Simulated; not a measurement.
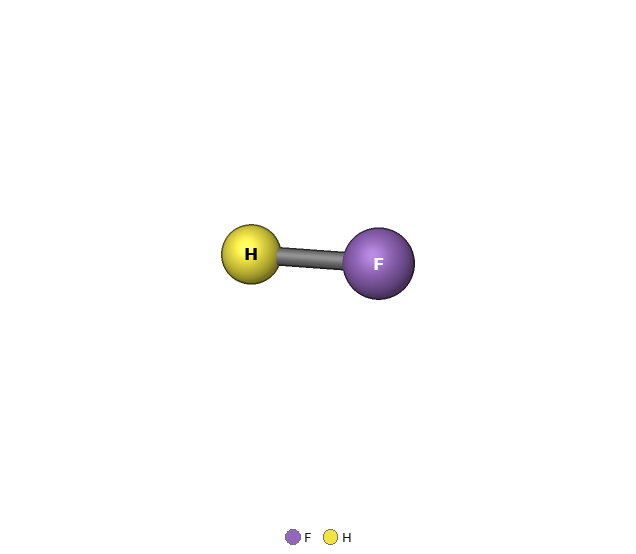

Harmonic vibrations computed with RKS PBE0-D4/def2-TZVP at a stationary point of the same level.

**Is this a minimum or a saddle point?**

A minimum: no imaginary frequency, and the lowest mode lies at 4153 cm⁻¹.

**How many vibrational modes are there, and where do they lie?**

1 modes: 4153 cm⁻¹.

The PBE0-D4/def2-TZVP vibrational analysis behind this (2 atoms in its input) needed 0.6 s of wall time on 8 threads of Arm Neoverse V2. The host was shared, so the time is rough. The program was a development build.
